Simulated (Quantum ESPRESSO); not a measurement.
# Complex bands of CsCl (caesium chloride type) under compression and tension, part 2 of 4

Aim: the equilibrium lattice constant of CsCl (caesium chloride type), and how gap and tunnelling decay along [001] change around it.

Quantum ESPRESSO 7.5; plane-wave DFT, PBE, GBRV ultrasoft pseudopotentials.

So far: The starting structure; SCF with pw.x, a = 3.892 Å.

The structure was built from a prototype and need not be the compound's stable phase.

## 3. Complex band structure, a = 3.892 Å

Level of this step: complex band structure by pwcond; plane-wave DFT, PBE, GBRV ultrasoft pseudopotentials (Quantum ESPRESSO).

ikind = 0 solves one period of the crystal for all kz, real and complex, at each energy and k across. ewind and epsproj trim the two-dimensional plane-wave basis; nz1 sets the subslabs.

The input, a0.cbs.in:

```
&inputcond
  outdir = './out'
  prefixl = 'a0.scf'
  band_file = 'a0.cbs'
  ikind = 0
  ewind = 4.0
  epsproj = 1e-05
  nz1 = 7
  energy0 = 7.02
  denergy = -0.27
/
3
  0.00000000 0.00000000 1.00000000
  0.50000000 0.00000000 1.00000000
  0.50000000 0.50000000 1.00000000
31
```

Run with:

```sh
> OMP_NUM_THREADS=1 mpirun -n 2 pwcond.x -in a0.cbs.in > a0.cbs.out
```

The program printed:

```text
[banner, memory and clock lines left out]
Program PWCOND v.7.5 starts

          URL

     ./out/a0.scf.save/

     IMPORTANT: XC functional enforced from input :
     Exchange-correlation= PBE
                           (   1   4   3   4   0   0   0)
     Any further DFT definition will be discarded
     Please, verify this is what you really want

     Check: negative core charge=   -0.000001

     negative rho (up, down):  1.530E-02 0.000E+00
     Reading collected, re-writing distributed wavefunctions

===== INPUT FILE containing the left lead =====

     GEOMETRY:

     lattice parameter (alat)  =       7.3548  a.u.
     the volume                =     397.8461 (a.u.)^3
     the cross section         =      54.0933 (a.u.)^2
     l of the unit cell        =       1.0000 (alat)
     number of atoms/cell      =            2
     number of atomic types    =            2

     crystal axes: (cart. coord. in units of alat)
               a(1) = (  1.0000  0.0000  0.0000 )
               a(2) = (  0.0000  1.0000  0.0000 )
               a(3) = (  0.0000  0.0000  1.0000 )

   Cartesian axes

     site n.     atom                  positions (alat units)
          1        Cs     tau(  1)=(  0.0000  0.0000  1.0000  )
          2        Cl     tau(  2)=(  0.5000  0.5000  0.5000  )

     nr1s                      =           30
     nr2s                      =           30
     nr3s                      =           30
     nr1sx                     =           30
     nr2sx                     =           30
     nr3sx                     =           30
     nr1                       =           36
     nr2                       =           36
     nr3                       =           36
     nr1x                      =           36
     nr2x                      =           36
     nr3x                      =           36

 _______________________________
  Radii of nonlocal spheres:

     type       ibeta     ang. mom.          radius (alat units)
       Cs         1         0                    0.3150
       Cs         2         0                    0.3150
       Cs         3         1                    0.3150
       Cs         4         1                    0.3150
       Cs         5         2                    0.3150
       Cs         6         2                    0.3150
       Cl         1         0                    0.1775
       Cl         2         0                    0.1775
       Cl         3         1                    0.1775
       Cl         4         1                    0.1775
       Cl         5         2                    0.1775
       Cl         6         2                    0.1775
----- General information -----

----- Complex band structure calculation -----

     nrx                       =           30
     nry                       =           30
     nz1                       =            7

     energy0               =         7.0E+00
     denergy               =        -2.7E-01
     nenergy               =         31
     ecut2d                =         4.0E+01
     ewind                 =         4.0E+00
     epsproj               =         1.0E-05

     number of k_|| points=    3
                       cryst. coord.
        k(    1) = (   0.0000000   0.0000000), wk =   0.3333333
        k(    2) = (   0.5000000   0.0000000), wk =   0.3333333
        k(    3) = (   0.5000000   0.5000000), wk =   0.3333333
----- Information about left lead -----

     nocros                   =           18
     noins                    =           18
     norb                     =           54
     norbf                    =           54
     nrz                      =           30

      iorb      type   ibeta   ang. mom.   m       position (alat)
        1        1       1        0        1   taunew(   1)=(  0.0000  0.0000  0.0000)
        2        1       2        0        1   taunew(   2)=(  0.0000  0.0000  0.0000)
        3        1       3        1        1   taunew(   3)=(  0.0000  0.0000  0.0000)
        4        1       3        1        2   taunew(   4)=(  0.0000  0.0000  0.0000)
        5        1       3        1        3   taunew(   5)=(  0.0000  0.0000  0.0000)
        6        1       4        1        1   taunew(   6)=(  0.0000  0.0000  0.0000)
        7        1       4        1        2   taunew(   7)=(  0.0000  0.0000  0.0000)
        8        1       4        1        3   taunew(   8)=(  0.0000  0.0000  0.0000)
        9        1       5        2        1   taunew(   9)=(  0.0000  0.0000  0.0000)
       10        1       5        2        2   taunew(  10)=(  0.0000  0.0000  0.0000)
       11        1       5        2        3   taunew(  11)=(  0.0000  0.0000  0.0000)
       12        1       5        2        4   taunew(  12)=(  0.0000  0.0000  0.0000)
       13        1       5        2        5   taunew(  13)=(  0.0000  0.0000  0.0000)
       14        1       6        2        1   taunew(  14)=(  0.0000  0.0000  0.0000)
       15        1       6        2        2   taunew(  15)=(  0.0000  0.0000  0.0000)
       16        1       6        2        3   taunew(  16)=(  0.0000  0.0000  0.0000)
       17        1       6        2        4   taunew(  17)=(  0.0000  0.0000  0.0000)
       18        1       6        2        5   taunew(  18)=(  0.0000  0.0000  0.0000)
       19        2       1        0        1   taunew(  19)=(  0.5000  0.5000  0.5000)
       20        2       2        0        1   taunew(  20)=(  0.5000  0.5000  0.5000)
       21        2       3        1        1   taunew(  21)=(  0.5000  0.5000  0.5000)
       22        2       3        1        2   taunew(  22)=(  0.5000  0.5000  0.5000)
       23        2       3        1        3   taunew(  23)=(  0.5000  0.5000  0.5000)
       24        2       4        1        1   taunew(  24)=(  0.5000  0.5000  0.5000)
       25        2       4        1        2   taunew(  25)=(  0.5000  0.5000  0.5000)
       26        2       4        1        3   taunew(  26)=(  0.5000  0.5000  0.5000)
       27        2       5        2        1   taunew(  27)=(  0.5000  0.5000  0.5000)
       28        2       5        2        2   taunew(  28)=(  0.5000  0.5000  0.5000)
       29        2       5        2        3   taunew(  29)=(  0.5000  0.5000  0.5000)
       30        2       5        2        4   taunew(  30)=(  0.5000  0.5000  0.5000)
       31        2       5        2        5   taunew(  31)=(  0.5000  0.5000  0.5000)
       32        2       6        2        1   taunew(  32)=(  0.5000  0.5000  0.5000)
       33        2       6        2        2   taunew(  33)=(  0.5000  0.5000  0.5000)
       34        2       6        2        3   taunew(  34)=(  0.5000  0.5000  0.5000)
       35        2       6        2        4   taunew(  35)=(  0.5000  0.5000  0.5000)
       36        2       6        2        5   taunew(  36)=(  0.5000  0.5000  0.5000)
       37        1       1        0        1   taunew(  37)=(  0.0000  0.0000  1.0000)
       38        1       2        0        1   taunew(  38)=(  0.0000  0.0000  1.0000)
       39        1       3        1        1   taunew(  39)=(  0.0000  0.0000  1.0000)
       40        1       3        1        2   taunew(  40)=(  0.0000  0.0000  1.0000)
       41        1       3        1        3   taunew(  41)=(  0.0000  0.0000  1.0000)
       42        1       4        1        1   taunew(  42)=(  0.0000  0.0000  1.0000)
       43        1       4        1        2   taunew(  43)=(  0.0000  0.0000  1.0000)
       44        1       4        1        3   taunew(  44)=(  0.0000  0.0000  1.0000)
       45        1       5        2        1   taunew(  45)=(  0.0000  0.0000  1.0000)
       46        1       5        2        2   taunew(  46)=(  0.0000  0.0000  1.0000)
       47        1       5        2        3   taunew(  47)=(  0.0000  0.0000  1.0000)
       48        1       5        2        4   taunew(  48)=(  0.0000  0.0000  1.0000)
       49        1       5        2        5   taunew(  49)=(  0.0000  0.0000  1.0000)
       50        1       6        2        1   taunew(  50)=(  0.0000  0.0000  1.0000)
       51        1       6        2        2   taunew(  51)=(  0.0000  0.0000  1.0000)
       52        1       6        2        3   taunew(  52)=(  0.0000  0.0000  1.0000)
       53        1       6        2        4   taunew(  53)=(  0.0000  0.0000  1.0000)
       54        1       6        2        5   taunew(  54)=(  0.0000  0.0000  1.0000)
    k slab    z(k)  z(k+1)     crossing(iorb=1,norb)
    1   0.0000 0.0333 0.0333   111111111111111111000000000000000000000000000000000000
    2   0.0333 0.0667 0.0333   111111111111111111000000000000000000000000000000000000
    3   0.0667 0.1000 0.0333   111111111111111111000000000000000000000000000000000000
    4   0.1000 0.1333 0.0333   111111111111111111000000000000000000000000000000000000
    5   0.1333 0.1667 0.0333   111111111111111111000000000000000000000000000000000000
    6   0.1667 0.2000 0.0333   111111111111111111000000000000000000000000000000000000
    7   0.2000 0.2333 0.0333   111111111111111111000000000000000000000000000000000000
    8   0.2333 0.2667 0.0333   111111111111111111000000000000000000000000000000000000
    9   0.2667 0.3000 0.0333   111111111111111111000000000000000000000000000000000000
   10   0.3000 0.3333 0.0333   111111111111111111111111111111111111000000000000000000
   11   0.3333 0.3667 0.0333   000000000000000000111111111111111111000000000000000000
   12   0.3667 0.4000 0.0333   000000000000000000111111111111111111000000000000000000
   13   0.4000 0.4333 0.0333   000000000000000000111111111111111111000000000000000000
   14   0.4333 0.4667 0.0333   000000000000000000111111111111111111000000000000000000
   15   0.4667 0.5000 0.0333   000000000000000000111111111111111111000000000000000000
   16   0.5000 0.5333 0.0333   000000000000000000111111111111111111000000000000000000
   17   0.5333 0.5667 0.0333   000000000000000000111111111111111111000000000000000000
   18   0.5667 0.6000 0.0333   000000000000000000111111111111111111000000000000000000
   19   0.6000 0.6333 0.0333   000000000000000000111111111111111111000000000000000000
   20   0.6333 0.6667 0.0333   000000000000000000111111111111111111000000000000000000
   21   0.6667 0.7000 0.0333   000000000000000000111111111111111111111111111111111111
   22   0.7000 0.7333 0.0333   000000000000000000000000000000000000111111111111111111
   23   0.7333 0.7667 0.0333   000000000000000000000000000000000000111111111111111111
   24   0.7667 0.8000 0.0333   000000000000000000000000000000000000111111111111111111
   25   0.8000 0.8333 0.0333   000000000000000000000000000000000000111111111111111111
   26   0.8333 0.8667 0.0333   000000000000000000000000000000000000111111111111111111
   27   0.8667 0.9000 0.0333   000000000000000000000000000000000000111111111111111111
   28   0.9000 0.9333 0.0333   000000000000000000000000000000000000111111111111111111
   29   0.9333 0.9667 0.0333   000000000000000000000000000000000000111111111111111111
   30   0.9667 1.0000 0.0333   000000000000000000000000000000000000111111111111111111
 ngper, shell number =          177          27
 ngper, n2d =          177         110
---  E-Ef =    7.0200000  k =    0.0000000   0.0000000
---  ie =          1  ik =          1
 Nchannels of the left tip =            2
 Right moving states:
   k1(2pi/a)   k2(2pi/a)   E-Ef (eV)
   0.1755169   0.0000000   7.0200000
   0.2722038   0.0000000   7.0200000
 Left moving states:
   k1(2pi/a)   k2(2pi/a)   E-Ef (eV)
  -0.1755169   0.0000000   7.0200000
  -0.2722039   0.0000000   7.0200000

---  E-Ef =    6.7500000  k =    0.0000000   0.0000000
---  ie =          2  ik =          1
 Nchannels of the left tip =            2
 Right moving states:
   k1(2pi/a)   k2(2pi/a)   E-Ef (eV)
   0.1424860   0.0000000   6.7500000
   0.2465838   0.0000000   6.7500000
 Left moving states:
   k1(2pi/a)   k2(2pi/a)   E-Ef (eV)
  -0.1424859   0.0000000   6.7500000
  -0.2465838   0.0000000   6.7500000
[... further energies and points left out ...]
---  E-Ef =   -0.8100000  k =    0.5000000   0.5000000
---  ie =         30  ik =          3
 Nchannels of the left tip =            3
 Right moving states:
   k1(2pi/a)   k2(2pi/a)   E-Ef (eV)
  -0.1866515  -0.0000000  -0.8100000
  -0.1866515  -0.0000000  -0.8100000
  -0.2062645  -0.0000000  -0.8100000
 Left moving states:
   k1(2pi/a)   k2(2pi/a)   E-Ef (eV)
   0.1866515  -0.0000000  -0.8100000
   0.1866515  -0.0000000  -0.8100000
   0.2062645  -0.0000000  -0.8100000

---  E-Ef =   -1.0800000  k =    0.5000000   0.5000000
---  ie =         31  ik =          3
 Nchannels of the left tip =            3
 Right moving states:
   k1(2pi/a)   k2(2pi/a)   E-Ef (eV)
  -0.2621331  -0.0000000  -1.0800000
  -0.2621331  -0.0000000  -1.0800000
  -0.2685384  -0.0000000  -1.0800000
 Left moving states:
   k1(2pi/a)   k2(2pi/a)   E-Ef (eV)
   0.2621331  -0.0000000  -1.0800000
   0.2621331  -0.0000000  -1.0800000
   0.2685384  -0.0000000  -1.0800000

Note: The following floating-point exceptions are signalling: IEEE_UNDERFLOW_FLAG IEEE_DENORMAL
Note: The following floating-point exceptions are signalling: IEEE_UNDERFLOW_FLAG IEEE_DENORMAL
```

The job ended after 43 s (2 MPI ranks of Intel Xeon Platinum 8488C (Sapphire Rapids), shared host; peak memory 0.16 GiB; 86 s of CPU time).

Numbers from this step:

```
peak of the smallest κ at the zone centre : 0.379 Å⁻¹
energy of the peak at the zone centre     : 2.7 eV
peak of the smallest κ at (1/2, 0)        : 0.59 Å⁻¹
peak of the smallest κ at (1/2, 1/2)      : 0.389 Å⁻¹
```

K across = (0, 0) in the cell's reciprocal vectors; values within 0.0025 1/Å of each other count once, columns are sorted by size at each energy, a dash where no further value was kept. Table of Im kz of the slowest decaying states by energy, zero at the highest filled level of the SCF mesh:

```
energy (eV)  decay 1 (Å⁻¹)  decay 2 (Å⁻¹)  decay 3 (Å⁻¹)
      -1.08          0.482          0.552           1.36
      -0.54          0.212          0.544           1.30
       0.00          0.024          0.028          0.533
       0.27           0.18          0.387          0.525
       0.81          0.283          0.508          0.621
       1.35          0.335          0.487          0.788
       2.16          0.372          0.446          0.952
       2.70          0.379          0.413          0.865
       3.24          0.368          0.379          0.768
       3.78          0.321          0.363          0.654
       4.59          0.212           0.32          0.425
       5.13          0.045          0.089          0.272
       5.67          0.197          0.835           1.27
       6.48          0.063          0.779           1.17
       7.02          0.195          0.735           1.09
```

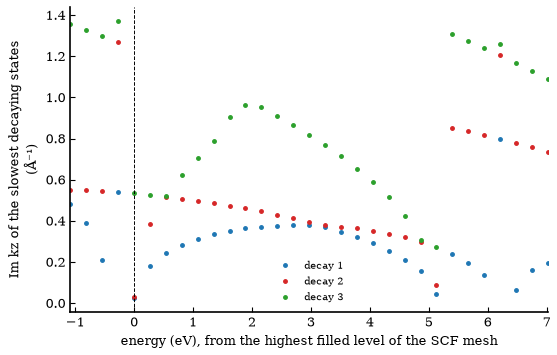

Im kz of the slowest decaying states, plotted against energy.

K across = (1/2, 0) in the cell's reciprocal vectors; values within 0.0025 1/Å of each other count once, columns are sorted by size at each energy, a dash where no further value was kept. The Im kz of the slowest decaying states by energy, zero at the highest filled level of the SCF mesh:

```
energy (eV)  decay 1 (Å⁻¹)  decay 2 (Å⁻¹)  decay 3 (Å⁻¹)
      -1.08          0.574          0.703          0.923
      -0.54          0.277           0.31          0.848
       0.00          0.341          0.407          0.485
       0.27          0.416          0.529          0.545
       0.81           0.51          0.574          0.606
       1.35          0.561          0.595          0.619
       1.89          0.585          0.604          0.615
       2.16           0.59          0.601          0.605
       2.70          0.564          0.587          0.602
       3.24          0.526          0.556          0.571
       3.78          0.486          0.515          0.541
       4.05          0.465          0.491          0.522
       4.59          0.418          0.432          0.469
       5.13          0.357          0.362          0.395
       5.67          0.248          0.276           0.29
       5.94          0.164          0.168          0.242
       6.48          0.452          0.488          0.502
       7.02          0.152          0.403           0.41
```

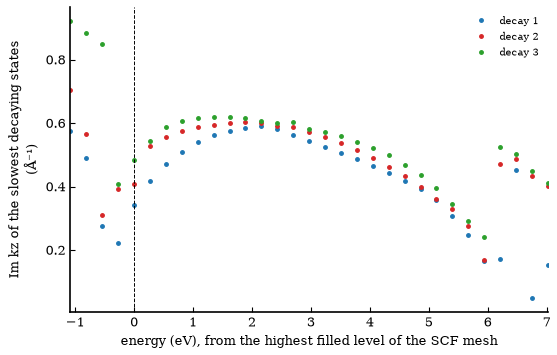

Im kz of the slowest decaying states against energy.

K across = (1/2, 1/2) in the cell's reciprocal vectors; values within 0.0025 1/Å of each other count once, columns are sorted by size at each energy, a dash where no further value was kept. Im kz of the slowest decaying states against energy, zero at the highest filled level of the SCF mesh:

```
energy (eV)  decay 1 (Å⁻¹)  decay 2 (Å⁻¹)  decay 3 (Å⁻¹)
      -1.08          0.518           1.65           2.18
      -0.27          0.193          0.517           1.58
       0.00          0.168          0.295          0.515
       0.81          0.318          0.448          0.501
       1.62          0.372          0.479          0.529
       2.43          0.389          0.449          0.578
       3.51          0.374          0.392          0.613
       4.32          0.333          0.336          0.624
       5.13          0.251          0.268          0.622
       6.21           0.59          0.872           1.57
       7.02          0.513          0.761           1.49
```

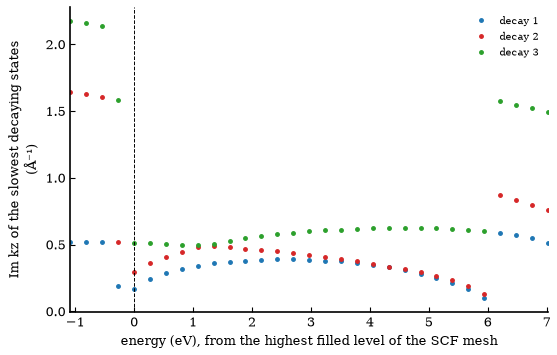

Im kz of the slowest decaying states, plotted against energy.

## 4. Self-consistent run, a = 4.016 Å

The input, a1.scf.in:

```
&control
  prefix = 'a1.scf'
  outdir = './out'
  pseudo_dir = './pseudo'
  calculation = 'scf'
  tprnfor = .true.
/
&system
  ibrav = 0
  nat = 2
  ntyp = 2
  ecutwfc = 40
  ecutrho = 200
  occupations = 'fixed'
  nbnd = 12
/
&electrons
  conv_thr = 1e-09
  mixing_beta = 0.6
  electron_maxstep = 120
/
ATOMIC_SPECIES
  Cs  132.9055  cs_pbe_v1.uspp.F.UPF
  Cl  35.4500  cl_pbe_v1.4.uspp.F.UPF
CELL_PARAMETERS angstrom
  4.01600000000000 0.00000000000000 0.00000000000000
  0.00000000000000 4.01600000000000 0.00000000000000
  0.00000000000000 0.00000000000000 4.01600000000000
ATOMIC_POSITIONS crystal
  Cs  0.000000000000 0.000000000000 0.000000000000
  Cl  0.500000000000 0.500000000000 0.500000000000
K_POINTS automatic
  6 6 6 0 0 0
```

Run with:

```sh
> OMP_NUM_THREADS=1 mpirun -n 2 pw.x -nk 2 -in a1.scf.in > a1.scf.out
```

The program printed:

```text
[banner, memory and clock lines left out]
Program PWSCF v.7.5 starts
[...]
Message from routine setup:
[...]
number of electrons       =        16.00
     number of Kohn-Sham states=           12
     kinetic-energy cutoff     =      40.0000  Ry
     charge density cutoff     =     200.0000  Ry
[...]
number of k points=    20
[...]
Dense  grid:    20815 G-vectors     FFT dimensions: (  36,  36,  36)
[...]
negative rho (up, down):  1.567E-02 0.000E+00
     Starting wfcs are   17 randomized atomic wfcs
[...]
negative rho (up, down):  1.611E-02 0.000E+00
[...]
estimated scf accuracy    <       0.07429410 Ry
[...]
negative rho (up, down):  1.554E-02 0.000E+00
[...]
estimated scf accuracy    <       0.01072897 Ry
[...]
negative rho (up, down):  1.525E-02 0.000E+00
[...]
estimated scf accuracy    <       0.00052246 Ry
[...]
negative rho (up, down):  1.528E-02 0.000E+00
[...]
estimated scf accuracy    <       0.00001447 Ry
[...]
negative rho (up, down):  1.529E-02 0.000E+00
[...]
estimated scf accuracy    <       0.00000038 Ry
[...]
negative rho (up, down):  1.529E-02 0.000E+00
[...]
estimated scf accuracy    <          9.6E-09 Ry
[...]
negative rho (up, down):  1.529E-02 0.000E+00
[...]
highest occupied, lowest unoccupied level (ev):     3.7562    9.0773
!    total energy              =     -96.63622372 Ry
     estimated scf accuracy    <          2.3E-10 Ry
[...]
one-electron contribution =      -4.19357582 Ry
     hartree contribution      =       9.30847533 Ry
     xc contribution           =     -39.83467452 Ry
     ewald contribution        =     -61.91644871 Ry
     convergence has been achieved in   7 iterations
     negative rho (up, down):  1.529E-02 0.000E+00
[...]
Total force =     0.000000     Total SCF correction =     0.000000
[...]
```

It took 4.1 s on 2 MPI ranks; peak memory 0.19 GiB.

This step gave:

* free energy: -1314.8028 eV
* valence top, on the run's zero: 3.756 eV
* conduction bottom, on the run's zero: 9.077 eV
* gap by band count: 5.321 eV

(Continued in part 3 of 4.)

[Logs are printed without paths, hosts, clocks, repeated set-up lines and the standing remarks that a program may print on its own settings, such as how far it seeks lower states.]

[Hosts, paths, dates, database ids (printed as entryN), source tags and the programs' standing remarks are cut or masked in the printed files.]

[Maps of the electrostatic potential energy from the unnamed code leave out the sawtooth potential of an applied field or a dipole correction, so their vacuum need not be flat; planar profiles and work functions include it.]
